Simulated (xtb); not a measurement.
# Run report: C2H6O2Si, geometry relaxation (part 1 of 5)

System: C2H6O2Si (Si(OAc)H3), SMILES [H][Si]([H])([H])OC(C)=O.
Method: GFN1-xTB (xtb 6.7.1).

The geometry comes from this level: GFN2-xTB.

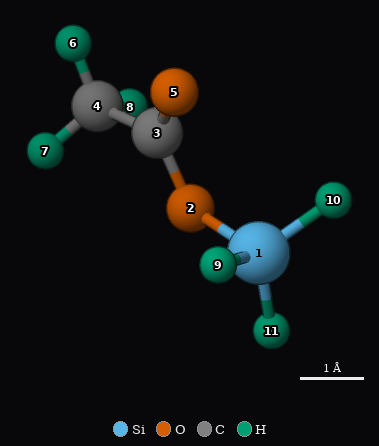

Figure 1. The input geometry (ball-and-stick view, seen at a tilt; atoms are numbered from 1 in the order of the input). Bond lengths as drawn: C–C 1.50 Å, C–H 1.09 Å, C–O 1.20 to 1.33 Å, H–Si 1.46 Å and O–Si 1.66 Å.

### Input file (input.xyz)
```
11
start
Si    -0.32470000    -0.62446000    -1.89244000
O     -0.29414000    -0.52389000    -0.23149000
C      0.26656000     0.49375000     0.40994000
C      0.17527000     0.35767000     1.90465000
O      0.78484000     1.40915000    -0.16997000
H      0.61492000     1.22637000     2.38488000
H      0.69988000    -0.54440000     2.21246000
H     -0.86834000     0.25539000     2.19351000
H      1.04398000    -0.66504000    -2.39230000
H     -1.06887000     0.50995000    -2.42538000
H     -1.02941000    -1.89448000    -1.99385000
```

### File xtb.inp
```
$chrg 0
$spin 0
$end
```

Run on 1 thread of Intel Xeon (Granite Rapids), 192 GiB of memory available, shared host.

Launch command:
```bash
xtb input.xyz --opt tight -I xtb.inp --gfn 1 > run.log 2> xtb.err
```

### Output
```
* xtb version 6.7.1
   ID    Z sym.   atoms
    1   14 Si     1
    2    8 O      2, 5
    3    6 C      3, 4
    4    1 H      6-11

           -------------------------------------------------
          |                Calculation Setup                |
           -------------------------------------------------

          program call               : xtb input.xyz --opt tight -I xtb.inp --gfn 1
          coordinate file            : input.xyz
          omp threads                :                     1

           -------------------------------------------------
          |                 G F N 1 - x T B                 |
           -------------------------------------------------

      * Hamiltonian:
        H0-scaling (s, p, d)           1.850000    2.250000    2.000000
        zeta-weighting                 0.000000
      * Dispersion:
        s8                             2.400000
        a1                             0.630000
        a2                             5.000000
        s9                             0.000000
      * Repulsion:
        kExp                           1.500000
        rExp                           1.000000
      * Coulomb:
        alpha                          2.000000
        third order                    atomic
        anisotropic                    false
      * Halogen bond correction:
        rad-scale                      1.300000
        damping                        0.440000

          ...................................................
          :                      SETUP                      :
          :.................................................:
          :  # basis functions                  38          :
          :  # atomic orbitals                  37          :
          :  # shells                           23          :
          :  # electrons                        30          :
          :  # halogen bonds                     0          :
          :  max. iterations                   250          :
          :  Hamiltonian                  GFN1-xTB          :
          :  restarted?                      false          :
          :  GBSA solvation                  false          :
          :  PC potential                    false          :
          :  electronic temp.          300.0000000     K    :
          :  accuracy                    1.0000000          :
          :  -> integral cutoff          0.2500000E+02      :
          :  -> integral neglect         0.1000000E-07      :
          :  -> SCF convergence          0.1000000E-05 Eh   :
          :  -> wf. convergence          0.2000000E-04 e    :
          :  Broyden damping             0.4000000          :
          :  net charge                          0          :
          :  unpaired electrons                  0          :
          ...................................................

 iter      E             dE          RMSdq      gap      omega  full diag
   1    -18.8306842 -0.188307E+02  0.751E+00    6.85       0.0  T
   2    -18.9648637 -0.134179E+00  0.426E+00    5.12       1.0  T
   3    -18.9670470 -0.218331E-02  0.192E+00    5.60       1.0  T
   4    -18.9753673 -0.832025E-02  0.271E-01    5.08       1.0  T
   5    -18.9757404 -0.373182E-03  0.642E-02    5.26       1.0  T
   6    -18.9757748 -0.343299E-04  0.370E-03    5.26       8.2  T
   7    -18.9757749 -0.137575E-06  0.150E-03    5.27      20.2  T
   8    -18.9757749 -0.161588E-07  0.460E-04    5.27      65.5  T
   9    -18.9757749  0.233911E-10  0.249E-04    5.27     121.1  T
  10    -18.9757749 -0.509090E-09  0.400E-05    5.27     754.4  T
  11    -18.9757749 -0.194333E-11  0.701E-06    5.27    4301.3  T

   *** convergence criteria satisfied after 11 iterations ***

         #    Occupation            Energy/Eh            Energy/eV
      -------------------------------------------------------------
         1        2.0000           -0.8285903             -22.5471
       ...           ...                  ...                  ...
         9        2.0000           -0.5505149             -14.9803
        10        2.0000           -0.5415819             -14.7372
        11        2.0000           -0.5345863             -14.5468
        12        2.0000           -0.5227598             -14.2250
        13        2.0000           -0.4763378             -12.9618
        14        2.0000           -0.4652881             -12.6611
        15        2.0000           -0.4639912             -12.6258 (HOMO)
        16                         -0.2704786              -7.3601 (LUMO)
        17                         -0.1971264              -5.3641
        18                         -0.1602360              -4.3602
        19                         -0.1558678              -4.2414
        20                         -0.1449160              -3.9434
       ...                                ...                  ...
        37                          1.3648357              37.1391
      -------------------------------------------------------------
                  HL-Gap            0.1935125 Eh            5.2657 eV
             Fermi-level           -0.3672349 Eh           -9.9930 eV

 SCC (total)                   0 d,  0 h,  0 min,  0.007 sec
 SCC setup                      ...        0 min,  0.000 sec (  0.863%)
 Dispersion                     ...        0 min,  0.000 sec (  0.402%)
 classical contributions        ...        0 min,  0.000 sec (  0.166%)
 integral evaluation            ...        0 min,  0.002 sec ( 24.033%)
 iterations                     ...        0 min,  0.002 sec ( 27.711%)
 molecular gradient             ...        0 min,  0.003 sec ( 45.498%)
 printout                       ...        0 min,  0.000 sec (  1.253%)

         :::::::::::::::::::::::::::::::::::::::::::::::::::::
         ::                     SUMMARY                     ::
         :::::::::::::::::::::::::::::::::::::::::::::::::::::
         :: total energy             -18.815283863564 Eh    ::
         :: gradient norm              0.023309529518 Eh/a0 ::
         :: HOMO-LUMO gap              5.265744382108 eV    ::
         ::.................................................::
         :: SCC energy               -18.975774930895 Eh    ::
         :: -> electrostatic           0.081537131419 Eh    ::
         :: repulsion energy           0.163795308154 Eh    ::
         :: dispersion energy         -0.003304240824 Eh    ::
         :: halogen bond corr.         0.000000000000 Eh    ::
         :: add. restraining           0.000000000000 Eh    ::
         :: total charge              -0.000000000000 e     ::
         :::::::::::::::::::::::::::::::::::::::::::::::::::::

      -----------------------------------------------------------
     |                   =====================                   |
     |                        A N C O P T                        |
     |                   =====================                   |
     |               Approximate Normal Coordinate               |
     |                Rational Function Optimizer                |
      -----------------------------------------------------------
      -----------------------------------------------------------
     |                   =====================                   |
     |                        A N C O P T                        |
     |                   =====================                   |
     |               Approximate Normal Coordinate               |
     |                Rational Function Optimizer                |
      -----------------------------------------------------------

          ...................................................
          :                      SETUP                      :
          :.................................................:
          :   optimization level             tight          :
          :   max. optcycles                   200          :
          :   ANC micro-cycles                  20          :
          :   degrees of freedom                27          :
          :.................................................:
          :   RF solver                   davidson          :
          :   write xtbopt.log                true          :
          :   linear?                        false          :
          :   energy convergence         0.1000000E-05 Eh   :
          :   grad. convergence          0.8000000E-03 Eh/α :
          :   maxmium RF displ.          1.0000000          :
          :   Hlow (freq-cutoff)         0.1000000E-01      :
          :   Hmax (freq-cutoff)         5.0000000          :
          :   S6 in model hess.         20.0000000          :
          ...................................................

generating ANC from exact Hessian ...
Using Lindh-Hessian (1995)
 Shifting diagonal of input Hessian by    6.9377830893374241E-003
 Lowest  eigenvalues of input Hessian
    0.000000    0.000000    0.000000    0.000000    0.000000    0.000000
    0.010000    0.012641    0.018892    0.026302    0.028445    0.033633
    0.036266    0.049872    0.054257    0.084602    0.093413    0.098278
 Highest eigenvalues
    0.900307    1.124841    1.164107    1.305614    1.918163    2.377953

........................................................................
.............................. CYCLE    1 ..............................
........................................................................

 iter      E             dE          RMSdq      gap      omega  full diag
   1    -18.9757749 -0.189758E+02  0.287E-06    5.27       0.0  T
   2    -18.9757749 -0.532907E-13  0.833E-07    5.27   36196.0  T
   3    -18.9757749  0.710543E-14  0.230E-07    5.27  100000.0  T
     SCC iter.                  ...        0 min,  0.001 sec
     gradient                   ...        0 min,  0.003 sec
 * total energy  :   -18.8152839 Eh     change       -0.3481659E-12 Eh
   gradient norm :     0.0233094 Eh/α   predicted     0.0000000E+00 (-100.00%)
   displ. norm   :     0.1886132 α      lambda       -0.1667782E-02
   maximum displ.:     0.1388338 α      in ANC's #5, #8, #3, ...

........................................................................
.............................. CYCLE    2 ..............................
........................................................................

 iter      E             dE          RMSdq      gap      omega  full diag
   1    -18.9769861 -0.189770E+02  0.401E-02    5.24       0.0  T
   2    -18.9769946 -0.858586E-05  0.223E-02    5.23       1.4  T
   3    -18.9769957 -0.102800E-05  0.112E-02    5.22       2.7  T
   4    -18.9769959 -0.225879E-06  0.224E-03    5.22      13.5  T
   5    -18.9769959 -0.198462E-07  0.514E-04    5.22      58.7  T
   6    -18.9769959 -0.922043E-09  0.255E-04    5.22     118.3  T
   7    -18.9769959 -0.845688E-10  0.347E-05    5.22     867.8  T
   8    -18.9769959 -0.275691E-11  0.773E-06    5.22    3902.1  T
     SCC iter.                  ...        0 min,  0.001 sec
     gradient                   ...        0 min,  0.003 sec
 * total energy  :   -18.8163456 Eh     change       -0.1061713E-02 Eh
   gradient norm :     0.0142883 Eh/α   predicted    -0.8635574E-03 ( -18.66%)
   displ. norm   :     0.0760105 α      lambda       -0.3432840E-03
   maximum displ.:     0.0492958 α      in ANC's #5, #6, #3, ...

........................................................................
.............................. CYCLE    3 ..............................
........................................................................

 iter      E             dE          RMSdq      gap      omega  full diag
   1    -18.9777400 -0.189777E+02  0.273E-02    5.19       0.0  T
   2    -18.9777469 -0.696472E-05  0.145E-02    5.18       2.1  T
   3    -18.9777477 -0.786439E-06  0.732E-03    5.18       4.1  T
   4    -18.9777478 -0.563636E-07  0.192E-03    5.17      15.7  T
   5    -18.9777478 -0.105640E-07  0.359E-04    5.17      83.9  T
   6    -18.9777478 -0.639947E-09  0.158E-04    5.17     190.9  T
   7    -18.9777478 -0.439400E-10  0.276E-05    5.17    1093.1  T
     SCC iter.                  ...        0 min,  0.001 sec
     gradient                   ...        0 min,  0.003 sec
 * total energy  :   -18.8165608 Eh     change       -0.2151950E-03 Eh
   gradient norm :     0.0066436 Eh/α   predicted    -0.1726314E-03 ( -19.78%)
   displ. norm   :     0.0308939 α      lambda       -0.8110309E-04
   maximum displ.:     0.0138723 α      in ANC's #10, #5, #12, ...

........................................................................
.............................. CYCLE    4 ..............................
........................................................................

 iter      E             dE          RMSdq      gap      omega  full diag
   1    -18.9781847 -0.189782E+02  0.124E-02    5.16       0.0  T
   2    -18.9781863 -0.160513E-05  0.597E-03    5.15       5.0  T
   3    -18.9781864 -0.144241E-06  0.291E-03    5.15      10.3  T
   4    -18.9781864 -0.138862E-07  0.103E-03    5.15      29.2  T
   5    -18.9781864 -0.267951E-08  0.235E-04    5.15     128.5  T
   6    -18.9781864 -0.166914E-09  0.657E-05    5.15     458.8  T
   7    -18.9781864 -0.142535E-10  0.290E-05    5.15    1040.6  T
     SCC iter.                  ...        0 min,  0.001 sec
     gradient                   ...        0 min,  0.003 sec
 * total energy  :   -18.8166224 Eh     change       -0.6163573E-04 Eh
   gradient norm :     0.0033127 Eh/α   predicted    -0.4059156E-04 ( -34.14%)
   displ. norm   :     0.0930434 α      lambda       -0.1309676E-03
   maximum displ.:     0.0700437 α      in ANC's #3, #10, #12, ...
```

Run time: the xtb run behind this (11 atoms in its input) needed 0.16 s (wall time) on one thread of Intel Xeon 6975P-C (Granite Rapids). The machine was shared with other jobs.
